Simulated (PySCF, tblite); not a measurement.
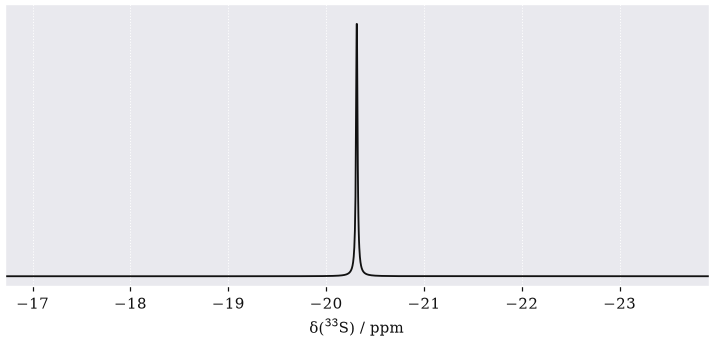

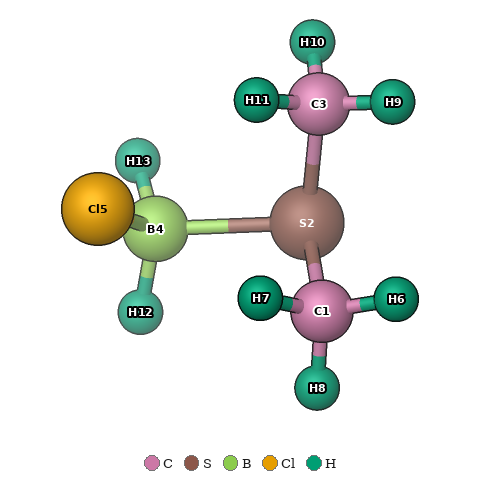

Spectrum and numbered structure of C₂H₈BClS, SMILES C[S+](C)[BH2-]Cl. GIAO shifts, PBE0/pcSseg-1, PySCF 2.14.0, at a GFN2-xTB geometry (a minimum by its frequencies), against CS₂ for ³³S computed at the same level. Gas phase, fully decoupled, line heights follow the number of nuclei, widths are arbitrary (no quadrupolar broadening); values of one conformer, averaged over methyl-type rotors and exact or near symmetry; other conformers aren't averaged in.

### Where does the ³³S line lie?

At −20.3 ppm (S2).

Note: the tight-binding geometry is rougher than a DFT one and adds to the error.
